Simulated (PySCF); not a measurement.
Atomic calculation for Os⁻

- system: Os⁻, configuration 1s2 2s2 2p6 3s2 3p6 3d10 4s2 4p6 4d10 4f14 5s2 5p6 5d7 6s2, multiplicity 4.
- method: unrestricted PBE, aug-cc-pVDZ-PP with ECP60, scalar-relativistic core potential (PySCF)

### Input
```python
from pyscf import gto, scf, dft, mp, cc
mol = gto.M(atom="Os 0 0 0", charge=-1, spin=3, symmetry="D2h",
            basis="aug-cc-pVDZ-PP",
            ecp="aug-cc-pVDZ-PP")
mf = dft.UKS(mol, xc="PBE")
mf.irrep_nelec = {'Ag': (4, 3), 'B1g': (1, 1), 'B2g': (1, 0), 'B3g': (1, 0), 'B1u': (1, 1), 'B2u': (1, 1), 'B3u': (1, 1)}
mf.kernel()
```

The script is an equivalent of what the driver set up; the driver started from orbitals of its own, so the log can be shorter than this script's would be, and it computed the properties (radii, ⟨L²⟩, response) afterwards. It held the occupations shell by shell, which the script's counts by irreducible representation don't always enforce.

### Log (extracts)
```
damping factor = 0
level_shift factor = 0
DIIS = <class 'pyscf.scf.diis.CDIIS'>
diis_start_cycle = 1
diis_space = 10
diis_damp = 0
SCF conv_tol = 1e-09
SCF conv_tol_grad = None
number electrons alpha = 10  beta = 7
XC functionals = PBE
    J. P. Perdew, K. Burke, and M. Ernzerhof.,  Phys. Rev. Lett. 77, 3865 (1996)
    J. P. Perdew, K. Burke, and M. Ernzerhof.,  Phys. Rev. Lett. 78, 1396 (1997)
    J. P. Perdew, K. Burke, and M. Ernzerhof.,  Phys. Rev. Lett. 77, 3865 (1996)
    J. P. Perdew, K. Burke, and M. Ernzerhof.,  Phys. Rev. Lett. 78, 1396 (1997)
cycle= 1 E= -90.8595233154468  delta_E= -0.0208  |g|= 0.0562  |ddm|= 0.653
cycle= 2 E= -90.8547987622886  delta_E= 0.00472  |g|= 0.105  |ddm|= 0.163
cycle= 3 E= -90.8607720206316  delta_E= -0.00597  |g|= 0.014  |ddm|= 0.138
cycle= 4 E= -90.8609338692621  delta_E= -0.000162  |g|= 0.00112  |ddm|= 0.0291
cycle= 5 E= -90.8609350334253  delta_E= -1.16e-06  |g|= 0.000142  |ddm|= 0.00223
cycle= 6 E= -90.8609350520125  delta_E= -1.86e-08  |g|= 2.5e-06  |ddm|= 0.000299
cycle= 7 E= -90.8609350520254  delta_E= -1.29e-11  |g|= 1.82e-07  |ddm|= 1.02e-05
converged SCF energy = -90.8609350520254  <S^2> = 3.782112  2S+1 = 4.0160239
```

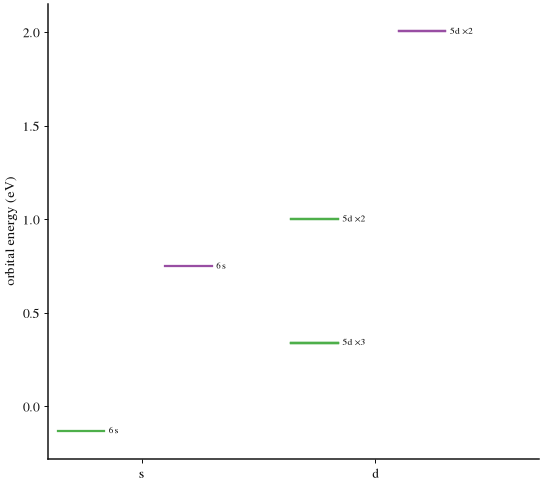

Figure 1. Orbital energies of the mean field, from the top down to −0.131 eV, by angular momentum, α spin at the left of each column and β at the right; ×n counts the orbitals under one label. The highest filled orbital is 5d β at 2.00 eV, the lowest empty one p β at 2.52 eV. A filled level above zero isn't a property of the atom (see the remarks).

### Results in brief

- outcome: converged; a filled orbital lies above zero
- total energy (valence electrons, under a core potential): −90.860935 hartree
- ⟨S²⟩: 3.782
- ⟨L²⟩: 12.03
- SCF iterations: 7
- hardware: 1 CPU thread, shared host
- CPU time: 1.4 s (integrals apart)

### Notes

The highest filled orbital (5d, 2.00 eV) lies above zero. That is common for anions, where the functional's self-interaction leaves the outer electrons unbound; only the finite basis holds them, so such levels depend on it.
